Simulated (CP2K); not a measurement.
# Trimethyl borate: bond lengths and angles

Trimethyl borate (C₃H₉BO₃), its geometry optimised with PBE in CP2K. Hydrogen atoms carry no label.

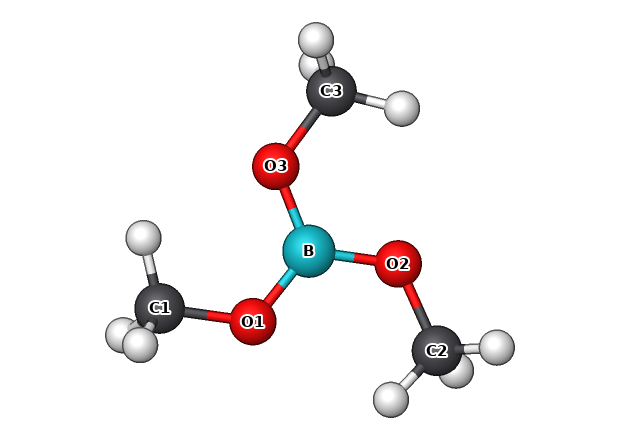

All atoms other than hydrogen lie in one plane, to within 0.01 Å. Among the bonds without hydrogen the shortest is a B–O bond with 1.374 Å, the longest an O–C bond with 1.437 Å.

| bond | length (Å) |
| --- | --- |
| C1–O1 | 1.436 |
| O1–B | 1.380 |
| B–O2 | 1.377 |
| B–O3 | 1.374 |
| O2–C2 | 1.437 |
| O3–C3 | 1.436 |

```
  angle  degrees
C1–O1–B    121.2
O1–B–O2    121.2
O1–B–O3    119.9
O2–B–O3    118.9
B–O2–C2    121.5
B–O3–C3    121.8
```

The run (CP2K, relaxation, PBE, C3H9BO3, 16 atoms, basis TZV2P-MOLOPT) took 12 min on 4 threads of Arm Neoverse V1, shared host.
